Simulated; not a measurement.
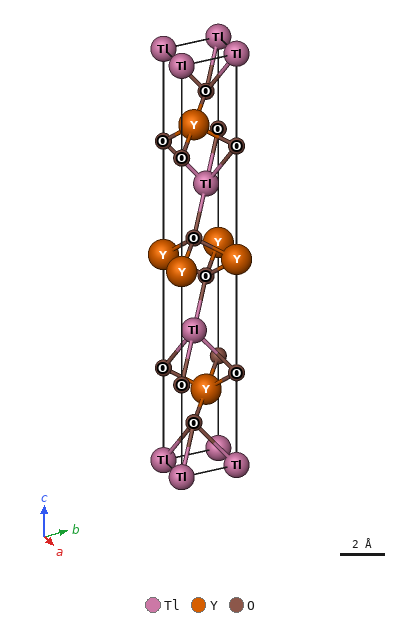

Figure 1. The input geometry (ball-and-stick view of the cell 3 times as large as that of the calculation, set on its symmetry axes, seen slightly off an axis). An atom can appear more than once, as a periodic image.

Single-point calculation, with input and output: YTlO$_{2}$

YTlO$_{2}$ (4 atoms in the cell), computed with DFT, PBEsol, plane waves, PAW, no spin polarisation.

The structure was built on a prototype by a generator; it need not be a known phase. The geometry comes from this level: r2SCAN. It belongs to a series of runs on one base structure; here: scf.mixing.ndim = 30.

The input:
```yaml
crystal:
  lattice:
    - [1.739239458, 1.0041503693, 6.4432884887]
    - [-1.739239458, 1.0041503693, 6.4432884887]
    - [0.0, -2.0083007386, 6.4432884887]
  atoms:
    - { symbol: Tl, position: [1.0, 0.0, 0.0] }
    - { symbol: "Y", position: [0.5, 0.5, 0.5] }
    - { symbol: O, position: [0.2243030574, 0.2243030574, 0.2243030574] }
    - { symbol: O, position: [0.7756969426, 0.7756969426, 0.7756969426] }
kpoints:
  mp_grid: { grid: [6, 6, 6] }
hamiltonian:
  xc: pbesol
scf:
  occupations: { method: fixed }
  n_extra_bands: 5
  mixing: { ndim: 30 }
  max_iter: 79
output:
  forces: true
  stress: true
  eigenvalues: true
```

Launched with:
```bash
dft run input.yaml --threads 4 --pin off --max-ram 3686MiB --backend cpu --events-out ev --progress --plain --runs-dir out
```

Log:
```
basis.fft_grid_basis auto: the FFT boxes are laid along the combinations [[1, 0, -1], [0, 1, -1], [0, 0, 1]] of the cell's own vectors, 3.478, 3.478 and 6.749 Å long. The dense box has 24×24×48 points. Along the cell's own vectors, as sized, it would have 48×48×48, 4.00 times as many. Of the 12 symmetry operations that the crystal satisfies within crystal.symmetry.tolerance (time reversal apart; of a slab, those that keep its plane) the dense box along the cell's own vectors carries 12, and the one as laid loses 8 of those. basis.fft_grid_basis: typed keeps the cell's own vectors: state it where this run's energies or levels are differenced outside the engine with another run's, or held beside a run that keeps those vectors.
scf.n_extra_bands = 5 over 18 filled bands (N_el = 36.0): the run solves 23 bands
Engine: dft, aarch64-unknown-linux-gnu
Pseudopotentials: kind: paw
Pseudopotential: Tl, paw, valence charge 13, recommended cutoff 420 eV (normal), Tl.paw
Pseudopotential: Y, paw, valence charge 11, recommended cutoff 420 eV (normal), Y.paw
Pseudopotential: O, paw, valence charge 6, recommended cutoff 420 eV (normal), O.paw
Functional definition: PBEsol
  exchange = pbesol_x
  correlation = pbesol_c
Crystal: 4 atoms, lattice volume = 67.518 Å³
Basis set: ecut = 420 eV, 1311 PW (Γ), FFT grids on a1−a3, a2−a3, a3, exchange–correlation on 48×48×96 points (8 copies of the dense FFT grid, shifted against one another)
Bands: 23, of which v1, the nominal top of the filled ones, is band 18 counted from 1 (17 counted from 0)
Symmetry: 12 space group operations
Space group: R-3m (ITA 166), of the structure as read, at distance tolerance 4.1e-5 Å
k-points: 32 of 216
Non-local potential: Tl, projectors of the file, l = 0: 2, l = 1: 2, l = 2: 2, l = 3: 1
Non-local potential: Y, projectors of the file, l = 0: 3, l = 1: 2, l = 2: 2, l = 3: 1
Non-local potential: O, projectors of the file, l = 0: 2, l = 1: 2, l = 2: 1
PAW form: soft (Blöchl's): semilocal exchange-correlation on the pseudo side does not see the compensation charge
PAW frozen core: Tl, regenerated for the run's functional, and the local potential with it (the file was generated under x = pbe(κ = 0.804, μ = 0.2195149727645171), c = pbe(β = 0.06672455060314922))
PAW frozen core: Y, regenerated for the run's functional, and the local potential with it (the file was generated under x = pbe(κ = 0.804, μ = 0.2195149727645171), c = pbe(β = 0.06672455060314922))
PAW frozen core: O, regenerated for the run's functional, and the local potential with it (the file was generated under x = pbe(κ = 0.804, μ = 0.2195149727645171), c = pbe(β = 0.06672455060314922))
PAW one-centre angular grid: Tl, 590 points (default); XC on 64 Gauss nodes
PAW one-centre angular grid: Y, 590 points (default); XC on 64 Gauss nodes
PAW one-centre angular grid: O, 110 points (default); XC on 64 Gauss nodes
Initial density: superposition of atomic densities (neutral atoms: chi_scale 0, normalization atom), corrected by the library's trained network
Initial wavefunctions: pseudopotential atomic-orbital guess
Functional: x = pbesol(κ = 0.804, μ = 0.12345679012345678), c = pbesol(β = 0.046)
SCF iter   1: F=—  HF=-16216.961263 eV  |F-HF|=—  |Δ(HF+E_count)|=         —  Δρ=1.55e-2  dr2=1.50e-1  ethr=1.77e-3  ⟨swp⟩=4.3  Hψ=2856  notcnv=0  defer=73
preconditioner: auto → none  [insulator: Δε(μ)=1.362 eV  Ē_g=14.401 eV  n_scr=16 (ndim 30)  ℏωp=26.4 eV  f_vac=0.000  ε∞_Penn≈4.3]
SCF iter   2: F=—  HF=-16216.960114 eV  |F-HF|=—  |Δ(HF+E_count)|=   1.15e-3  Δρ=1.55e-2  dr2=1.51e-1  ethr=4.18e-4  ⟨swp⟩=2.0  Hψ=1508  notcnv=0  defer=92
SCF iter   3: F=—  HF=-16216.926470 eV  |F-HF|=—  |Δ(HF+E_count)|=   3.36e-2  Δρ=1.02e-3  dr2=5.95e-4  ethr=4.18e-4  ⟨swp⟩=2.0  Hψ=1145  notcnv=0  defer=92
SCF iter   4: F=—  HF=-16216.926416 eV  |F-HF|=—  |Δ(HF+E_count)|=   5.41e-5  Δρ=4.68e-4  dr2=9.05e-5  ethr=1.65e-6  ⟨swp⟩=2.3  Hψ=1423  notcnv=0  defer=92
SCF iter   5: F=—  HF=-16216.926424 eV  |F-HF|=—  |Δ(HF+E_count)|=   8.51e-6  Δρ=1.19e-4  dr2=5.23e-6  ethr=2.51e-7  ⟨swp⟩=3.0  Hψ=1313  notcnv=0  defer=33
SCF iter   6: F=—  HF=-16216.926426 eV  |F-HF|=—  |Δ(HF+E_count)|=   1.89e-6  Δρ=2.06e-5  dr2=1.26e-7  ethr=1.45e-8  ⟨swp⟩=2.5  Hψ=1102  notcnv=0  defer=33
SCF iter   7: F=-16216.926426 eV  HF=-16216.926426 eV  |F-HF|=1.73e-9  |Δ(HF+E_count)|=   5.06e-8  Δρ=2.80e-6  dr2=1.70e-9  ethr=2.78e-10  ⟨swp⟩=9.2  Hψ=3090  notcnv=0
SCF 1 converged in 7 iterations: F = -16216.926426 eV  dr2 = 1.70e-9
  greatest PAW one-centre occupation: 0.993 electrons in one spin orbital (limit 2), on the Y atom at site 1 (counted from 0), in its partial waves of l = 0
```

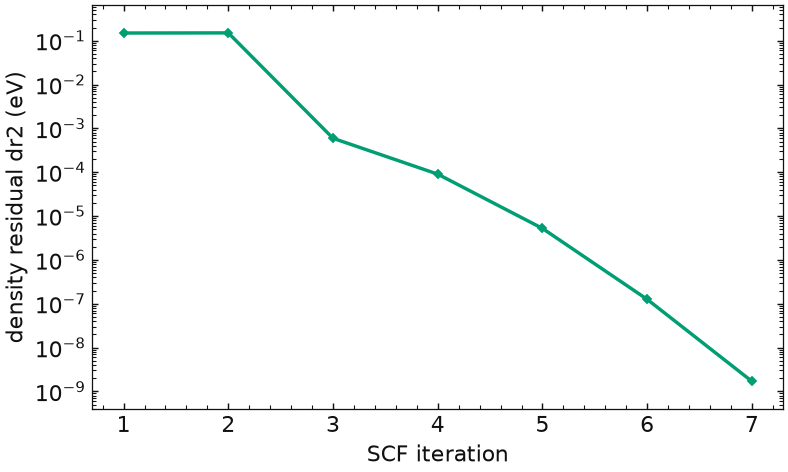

Figure 2. Convergence of the self-consistent field: density residual dr2 against the SCF iteration. The residual falls almost steadily, with no more than small rises.

```
SCF converged after 7 iterations
Free energy (F): -16216.926426 eV
Harris-Foulkes:  -16216.926426 eV  (|F-HF|=1.73e-9)
Internal energy: -16216.926426 eV  (E = F + TS)
E sigma→0 (E₀):  -16216.926426 eV
Fermi energy:    8.987371 eV
--- Per-component energies (eV) ---
  E_band       = -74.186197
  E_kinetic    = 987.032295
  E_local      = -2021.079528  (includes V_loc(G=0)·N_el)
  E_nonlocal   = 467.315156
  E_hartree    = 709.505885
  E_xc         = -548.785955
  E_vxc        = -530.478222  (∫ρ·V_xc dr)
  E_paw        = -13093.124993  (= ΣΔE_a)
  E_vpaw       = -395.992481  (= ΣTr[D̂ρ^β])
  E_aug_tail   = 0.004831  (compensation charges beyond the density's cutoff)
  E_ewald      = -2718.051731
  E_core_change = 0.257614  (= ΣΔE_core)
  E_smearing   = -0.000000  (= −TS)
  E_closure    = -0.000000  (closes the sum)
  Σ components = -16216.926426   (vs F -16216.926426, Δ=0.00e0)
--- Forces (eV/Å), atoms counted from 1 ---
  atom   1  Tl     0.00000000    -0.00000000    -0.00000000
  atom   2  Y     -0.00000000     0.00000000     0.00000000
  atom   3  O      0.00000000     0.00000000    -0.10573832
  atom   4  O      0.00000000    -0.00000000     0.10573832
  max |Σ_I F_I| component: 1.39e-17 eV/Å
--- Stress (GPa, compression-positive) ---
       -2.440986       0.000000       0.000000
        0.000000      -2.440986       0.000000
        0.000000       0.000000      -2.351133
  P = ⅓ Tr σ = -2.4110 GPa (-24.110 kbar)
--- Band table (eV; the first three rows and the last of 32) ---
  k-point 0: bands = ["-31.0926", "-11.7179", "-10.8588", "-10.8588", "-7.4005", "-6.1485", "-1.3360", "-1.3055", "-1.3055", "-0.9339", "-0.9339", "2.1416", "6.3355", "6.3355", "7.0290", "7.0912", "8.1274", "8.1274", "13.1588", "14.5261", "14.5261", "14.8357", "16.3978"]
  k-point 1: bands = ["-31.0712", "-11.6184", "-11.2463", "-10.9047", "-7.0022", "-6.3455", "-1.3602", "-1.2112", "-1.2011", "-0.9906", "-0.9500", "2.5357", "6.0067", "6.4974", "6.7378", "7.6531", "7.9722", "8.2999", "13.0795", "14.0864", "14.9260", "15.0197", "16.1964"]
  k-point 2: bands = ["-31.0280", "-11.8915", "-11.3546", "-10.9948", "-6.9342", "-6.1855", "-1.4601", "-1.1086", "-1.0018", "-0.9975", "-0.9673", "3.6644", "5.7085", "6.6946", "6.7154", "7.6759", "7.8361", "8.4000", "12.2278", "13.5763", "14.0981", "15.5575", "15.7174"]
  k-point 31: bands = ["-31.0926", "-11.7240", "-10.8588", "-10.8588", "-7.3502", "-6.2004", "-1.3348", "-1.3046", "-1.3046", "-0.9330", "-0.9330", "2.3278", "5.5980", "6.2962", "6.2962", "8.1865", "8.1865", "8.9874", "11.5165", "14.4608", "14.4608", "15.4176", "17.5923"]
```

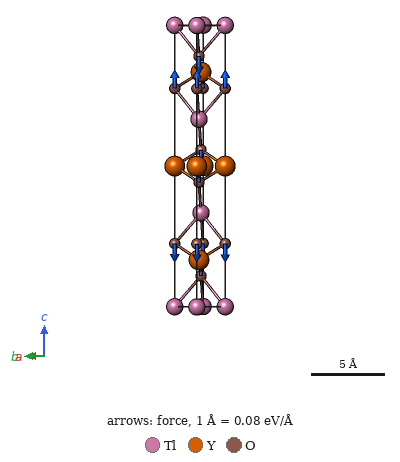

Figure 3. Forces on the atoms as blue arrows (ball-and-stick view of the cell 3 times as large as that of the calculation, set on its symmetry axes, seen at an oblique angle). The largest act on O3, O4 (0.11 eV/Å). Atoms are counted from 1 in the order of the input and aren't labelled in the picture. The geometry is not a stationary point of this energy.

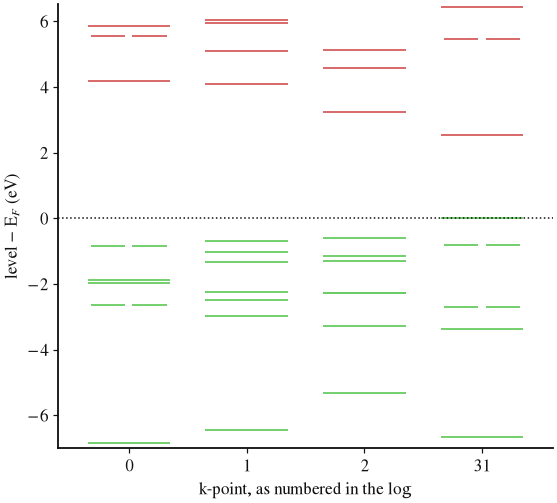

Figure 4. Kohn–Sham levels near the Fermi level (dotted) at the few k-points that the log prints; levels within 0.02 eV of each other stand side by side. Among these points the highest filled and lowest empty levels are 2.53 eV apart; the gap on the full mesh, 1.47 eV, has an edge at a point that isn't printed.

Key numbers:

| quantity | value |
| --- | --- |
| outcome | converged |
| space group (tolerance 0.01 Å) | R-3m (166) |
| electrons treated | 36 |
| free energy | −16216.9264 eV |
| Fermi energy | 8.987 eV |
| gap on the k-point mesh | 1.47 eV |
| pressure | −2.41 GPa |
| largest force (length of the vector) | 0.106 eV/Å |
| hardware | 4 threads of Arm Neoverse V1, 112 GiB of memory available, shared host |
| wall time | 1.2 s (CPU time 3.6 s) |
| peak memory | 0.38 GiB |

Remarks:

Settings chosen away from the usual ones: scf.mixing.ndim = 30. Spin–orbit coupling is left out, which matters for Tl.
